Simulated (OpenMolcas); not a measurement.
**MoBr$_{4}$: single-point calculation (part 1 of 3)**

- system: MoBr$_{4}$, multiplicity 3
- method: HF/ANO-RCC-MB, ROHF, DKH2 (OpenMolcas 26.06)

The geometry comes from this level: GFN2-xTB.

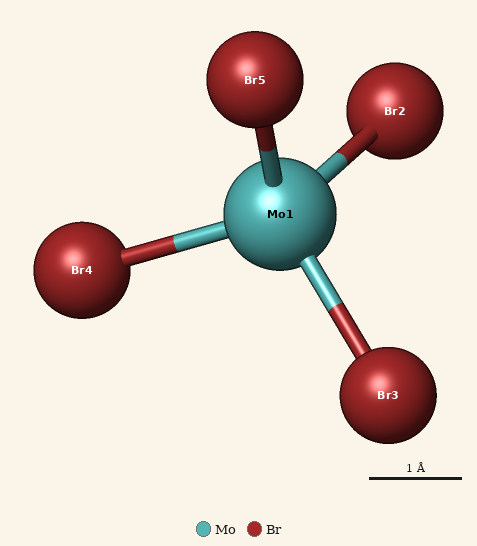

Figure 1. The structure as given in the input (ball-and-stick view, seen at a tilt; atoms are numbered from 1 in the order of the input). Sticks mark near contacts.

## Input file
```
&GATEWAY
  XBAS
  Mo.ANO-RCC-MB
  Br.ANO-RCC-MB
  End of Basis
  ZMAT
  Mo1
  Br2 1 2.411424
  Br3 1 2.409946 2 109.45124
  Br4 1 2.410317 3 109.48495 2 120.00154
  Br5 1 2.410467 3 109.49878 4 119.99648
  End of ZMAT

&SEWARD
  Relativistic=R02E00

&SCF
  UHF
  Spin=3
  PrOrbitals=1 1

&RASSCF
  FileOrb=$Project.UnaOrb
  Spin=3
  Nactel=2 0 0
  Inactive=90
  Ras2=2
  OutOrbitals=Canonical
  OrbListing=Nothing
```

Launched with:
```bash
export MOLCAS_MEM=1860
pymolcas step1.inp > step1.log
```

## What the program printed
```
--- Start Module: gateway ---

                                              &GATEWAY

                       available to each process: 1.9 GB of memory, 1 thread

++    Symmetry information:
      ---------------------

                    Character Table for C1

                             E
                    a        1  x, y, xy, Rz, z, xz, Ry, yz, Rx, I
--

++    Basis set information:
      ----------------------

      Basis set label: MO.ANO-RCC...5S4P2D.

      Electronic valence basis set:
      ------------------
      Associated Effective Charge  42.000000 au
      Associated Actual Charge     42.000000 au
      Nuclear Model: Point charge

      Shell  nPrim  nBasis  Cartesian Spherical Contaminant
         s      21       5        X
         p      18       4        X
         d      13       2                 X

      Basis set label: BR.ANO-RCC...4S3P1D.

      Electronic valence basis set:
      ------------------
      Associated Effective Charge  35.000000 au
      Associated Actual Charge     35.000000 au
      Nuclear Model: Point charge

      Shell  nPrim  nBasis  Cartesian Spherical Contaminant
         s      20       4        X
         p      17       3        X
         d      11       1                 X
--

++    Molecular structure info:
      -------------------------

                    ************************************************
                    **** Cartesian Coordinates / bohr, angstrom ****
                    ************************************************

     Center  Label                x              y              z                     x              y              z
        1      MO1              0.000000       0.000000       0.000000              0.000000       0.000000       0.000000
        2      BR2              0.000000       0.000000       4.556931              0.000000       0.000000       2.411424
        3      BR3              4.294212       0.000000      -1.516549              2.272399       0.000000      -0.802523
        4      BR4             -2.147585       3.718638      -1.518608             -1.136453       1.967818      -0.803613
        5      BR5             -2.148644      -3.718535      -1.518212             -1.137014      -1.967764      -0.803403

                    ***************************************
                    *    InterNuclear Distances / bohr    *
                    ***************************************

               1 MO1           2 BR2           3 BR3           4 BR4           5 BR5
    1 MO1      0.000000
    2 BR2      4.556931        0.000000
    3 BR3      4.554138        7.438239        0.000000
    4 BR4      4.554839        7.439930        7.438079        0.000000
    5 BR5      4.555122        7.439861        7.438945        7.437172        0.000000

                    *******************************************
                    *    InterNuclear Distances / angstrom    *
                    *******************************************

               1 MO1           2 BR2           3 BR3           4 BR4           5 BR5
    1 MO1      0.000000
    2 BR2      2.411424        0.000000
    3 BR3      2.409946        3.936147        0.000000
    4 BR4      2.410317        3.937042        3.936062        0.000000
    5 BR5      2.410467        3.937005        3.936520        3.935582        0.000000
--

            Nuclear Potential Energy           2278.89150859 au

--- Stop Module: gateway /rc=_RC_ALL_IS_WELL_ ---

--- Start Module: seward ---

                                              &SEWARD

                       available to each process: 1.9 GB of memory, 1 thread

               SEWARD will generate:
                  Multipole Moment integrals up to order  2
                  Kinetic Energy integrals
                  Nuclear Attraction integrals (point charge)
                  One-Electron Hamiltonian integrals
                  Velocity integrals
                  Relativistic Douglas-Kroll-Hess integrals:
                    - Parametrization         : EXP
                    - DKH order of Hamiltonian: 2
                    - DKH order of Properties : 0
                         - multipole moment operators
                         - electric potential operators
                         - contact operators
                  Orbital angular momentum around ( -0.0004   0.0000   0.0007 )
                  Velocity quadrupole around ( -0.0004   0.0000   0.0007 )
                  Atomic mean-field integrals
                  Two-Electron Repulsion integrals

                   Integrals are discarded if absolute value <: 1.00E-14
                   Integral cutoff threshold is set to       <: 1.00E-16

            Nuclear Potential Energy           2278.89150859 au

      Basis set specifications :
      Symmetry species         a
      Basis functions           99

--- Stop Module: seward /rc=_RC_ALL_IS_WELL_ ---
--- Module seward spent 49 seconds ---

--- Start Module: scf ---

                                                &SCF

                       available to each process: 1.9 GB of memory, 1 thread

++    Input section:
      --------------

      Header of the integral files:

      Cartesian coordinates in angstrom:
      -----------------------------------------------------
      No.  Label        X            Y            Z
      -----------------------------------------------------
       1   MO1        0.00000000   0.00000000   0.00000000
       2   BR2        0.00000000   0.00000000   2.41142400
       3   BR3        2.27239888   0.00000000  -0.80252293
       4   BR4       -1.13645306   1.96781827  -0.80361294
       5   BR5       -1.13701368  -1.96776387  -0.80340301
      -----------------------------------------------------
      Nuclear repulsion energy = 2278.89150859
--

++    Orbital specifications:
      -----------------------

      Symmetry species               1
                                     a
      Frozen orbitals                0
      Start temperature = 0.500
      End temperature   = 0.010
      Temperature Factor= 0.460
      Deleted orbitals               0
      Total number of orbitals      99
      Number of basis functions     99
--

      Molecular charge                           0.000

++    Optimization specifications:
      ----------------------------

      SCF Algorithm: Conventional USCF
      D(i)-D(i-1) density differences are used
      Number of density matrices in core                 5
      Maximum number of NDDO SCF iterations            400
      Maximum number of HF SCF iterations              400
      Threshold for SCF energy change             1.00E-09
      Threshold for density matrix                1.00E-04
      Threshold for Fock matrix                   1.50E-04
      Threshold for linear dependence             1.00E-09
      Threshold at which DIIS is turned on        1.50E-01
      Maximum depth in the DIIS procedure                5
      Maximum depth in the BFGS Hessian update          30
      Threshold at which QNR/C2DIIS is turned on  7.50E-02
      Threshold for Norm(delta) (QNR/C2DIIS)      1.00E-03
      All orbitals punched on: UHFORB
--

      Input vectors read from INPORB
      Orbital file label: *Guess orbitals

++ Convergence information
                               UHF SCF        iterations: Energy and convergence statistics

Iter     Tot. SCF        One-elec.       Two-elec.     Energy      Max Dij or  Max Fij      DNorm      TNorm      AccCon     Time
         Energy          Energy          Energy        Change      Delta Norm                                                in Sec.

 The total and one-electron energies are shifted by a value of     14000. a.u.

   1  -457.255045639-10653.697196511  7917.550642277   0.00E+00    7.24E-01*   1.22E+01*    1.96E+01   9.01E+02   None         0.
   2  -460.245477599-10581.936431102  7842.799444908  -2.99E+00*   5.70E-01*   7.04E-01*    4.63E+00   8.95E+02   EDIIS        0.
   3  -457.577009511-10700.171805343  7963.703287238   2.67E+00*   2.07E-01*   1.37E-01*    6.87E+00   9.03E+02   EDIIS        0.
   4  -462.513845392-10616.966115840  7875.560761853  -4.94E+00*   1.71E-01*   6.46E-02*    4.74E+00   8.98E+02   EDIIS        0.
   5  -462.929427479-10620.526906241  7878.705970167  -4.16E-01*   1.95E-01*   4.86E-02*    2.15E+00   8.98E+02   EDIIS        0.
   6  -462.982534561-10612.686743354  7870.812700199  -5.31E-02*   1.67E-01*   8.41E-02*    7.00E-01   8.97E+02   EDIIS        0.
   7  -462.977438635-10621.354369552  7879.485422323   5.10E-03*   2.79E-02*   2.44E-02*    7.77E-01   8.98E+02   EDIIS        0.

       Fermi aufbau procedure completed!
      nOcc(alpha)=   92
      nOcc(beta) =   90

   8  -462.998661038-10616.697484839  7874.807315206  -2.12E-02*   2.12E-02*   5.64E-03*    1.43E-01   8.98E+02   c2DIIS       0.
   9  -462.999179763-10616.631119014  7874.740430657  -5.19E-04*   3.41E-02*   3.47E-03*    7.75E-02   8.98E+02   QNRc2DIIS    0.
  10  -462.999421908-10616.649683660  7874.758753157  -2.42E-04*   1.17E-01*   2.22E-03*    5.14E-02   8.98E+02   QNRc2DIIS    0.
  11  -462.999794864-10617.010725358  7875.119421900  -3.73E-04*   3.12E-02*   2.46E-03*    1.75E-01   8.98E+02   QNRc2DIIS    0.
  12  -462.999862463-10616.828985083  7874.937614025  -6.76E-05*   6.24E-02*   1.96E-03*    4.63E-02   8.98E+02   QNRc2DIIS    0.
  13  -462.999959119-10616.965248005  7875.073780291  -9.67E-05*   3.55E-03*   3.77E-04*    9.25E-02   8.98E+02   QNRc2DIIS    0.
  14  -462.999961145-10616.980686450  7875.089216711  -2.03E-06*   1.69E-03*   1.18E-04     6.25E-03   8.98E+02   QNRc2DIIS    0.
  15  -462.999961412-10616.976757619  7875.085287613  -2.67E-07*   2.33E-04    1.68E-05     3.17E-03   8.98E+02   QNRc2DIIS    0.
  16  -462.999961419-10616.976688902  7875.085218889  -6.73E-09*   2.02E-04    8.52E-06     3.74E-04   8.98E+02   QNRc2DIIS    0.
  17  -462.999961421-10616.977130257  7875.085660242  -2.07E-09*   2.10E-05    1.43E-06     3.16E-04   8.98E+02   QNRc2DIIS    0.
  18  -462.999961421-10616.977150443  7875.085680428  -5.09E-11    7.98E-06    3.41E-07     3.90E-05   8.98E+02   QNRc2DIIS    0.

       Convergence after  18 Iterations
--

 *****************************************************************************************************************************
 *                                             SCF/KS-DFT Program, Final results                                             *
 *                                                       Final Results                                                       *
 *****************************************************************************************************************************

::    Total SCF energy                             -14462.9999614207
      One-electron energy                          -24616.9771504428
      Two-electron energy                            7875.0856804277
      Nuclear repulsion energy                       2278.8915085945
      Kinetic energy (interpolated)                 15666.9819132331
      Virial theorem                                    0.9231516345
      Total spin, S(S+1)                                2.1354027543
      Total spin, S                                     1.0444749122
      Max non-diagonal density matrix element           0.0000027352
      Max non-diagonal Fock matrix element              0.0000004209

      All orbitals with orbital energies smaller than  E(LUMO)+0.5 are printed

++    Molecular orbitals:
      -------------------

      Title: UHF orbitals (alpha)

      Molecular orbitals for symmetry species 1: a

          Orbital            1         2         3         4         5         6         7         8         9        10
          Energy         -739.0419 -498.1423 -498.1423 -498.1422 -498.1421 -107.4804  -95.9352  -95.9352  -95.9352  -67.0946
          Occ. No.          1.0000    1.0000    1.0000    1.0000    1.0000    1.0000    1.0000    1.0000    1.0000    1.0000

          Orbital           11        12        13        14        15        16        17        18        19        20
          Energy          -67.0946  -67.0945  -67.0944  -59.0020  -59.0020  -59.0019  -59.0019  -59.0019  -59.0019  -59.0019
          Occ. No.          1.0000    1.0000    1.0000    1.0000    1.0000    1.0000    1.0000    1.0000    1.0000    1.0000

          Orbital           21        22        23        24        25        26        27        28        29        30
          Energy          -59.0019  -59.0018  -59.0017  -59.0017  -59.0016  -19.7786  -15.8811  -15.8811  -15.8811  -10.2065
          Occ. No.          1.0000    1.0000    1.0000    1.0000    1.0000    1.0000    1.0000    1.0000    1.0000    1.0000

          Orbital           31        32        33        34        35        36        37        38        39        40
          Energy          -10.2064  -10.2064  -10.2062   -9.5398   -9.5398   -9.5204   -9.5204   -9.5204   -7.5635   -7.5635
          Occ. No.          1.0000    1.0000    1.0000    1.0000    1.0000    1.0000    1.0000    1.0000    1.0000    1.0000

          Orbital           41        42        43        44        45        46        47        48        49        50
          Energy           -7.5634   -7.5633   -7.5585   -7.5585   -7.5584   -7.5584   -7.5584   -7.5584   -7.5582   -7.5582
          Occ. No.          1.0000    1.0000    1.0000    1.0000    1.0000    1.0000    1.0000    1.0000    1.0000    1.0000

          Orbital           51        52        53        54        55        56        57        58        59        60
          Energy           -3.2873   -3.1719   -3.1718   -3.1717   -3.1715   -3.1691   -3.1691   -3.1691   -3.1690   -3.1690
          Occ. No.          1.0000    1.0000    1.0000    1.0000    1.0000    1.0000    1.0000    1.0000    1.0000    1.0000

          Orbital           61        62        63        64        65        66        67        68        69        70
          Energy           -3.1690   -3.1688   -3.1688   -3.1620   -3.1620   -3.1619   -3.1619   -3.1619   -3.1619   -3.1617
          Occ. No.          1.0000    1.0000    1.0000    1.0000    1.0000    1.0000    1.0000    1.0000    1.0000    1.0000

          Orbital           71        72        73        74        75        76        77        78        79        80
          Energy           -3.1617   -2.1485   -2.1485   -2.1485   -1.0816   -1.0719   -1.0718   -1.0716   -0.6328   -0.6328
          Occ. No.          1.0000    1.0000    1.0000    1.0000    1.0000    1.0000    1.0000    1.0000    1.0000    1.0000

          Orbital           81        82        83        84        85        86        87        88        89        90
          Energy           -0.5457   -0.5457   -0.5456   -0.5092   -0.4885   -0.4885   -0.4885   -0.4529   -0.4529   -0.4529
          Occ. No.          1.0000    1.0000    1.0000    1.0000    1.0000    1.0000    1.0000    1.0000    1.0000    1.0000

          Orbital           91        92        93        94        95        96        97        98        99
          Energy           -0.4248   -0.4248   -0.0931   -0.0930   -0.0930    0.1051    0.2513    0.2513    0.2515
          Occ. No.          1.0000    1.0000    0.0000    0.0000    0.0000    0.0000    0.0000    0.0000    0.0000

--

++    Static properties:
      ------------------

      LoProp Charges per center

                   MO1      BR2      BR3      BR4      BR5
      Nuclear     42.0000  35.0000  35.0000  35.0000  35.0000
      Electronic -40.9639 -35.2593 -35.2589 -35.2590 -35.2590

      Total        1.0361  -0.2593  -0.2589  -0.2590  -0.2590
--

      All orbitals with orbital energies smaller than  E(LUMO)+0.5 are printed

++    Molecular orbitals:
      -------------------

      Title: UHF orbitals (beta)

      Molecular orbitals for symmetry species 1: a
```

Timing: the OpenMolcas run behind this (5 atoms in its input) took 66 s of wall time on one thread of Arm Neoverse V2. The host was shared with other jobs, which can slow a run.
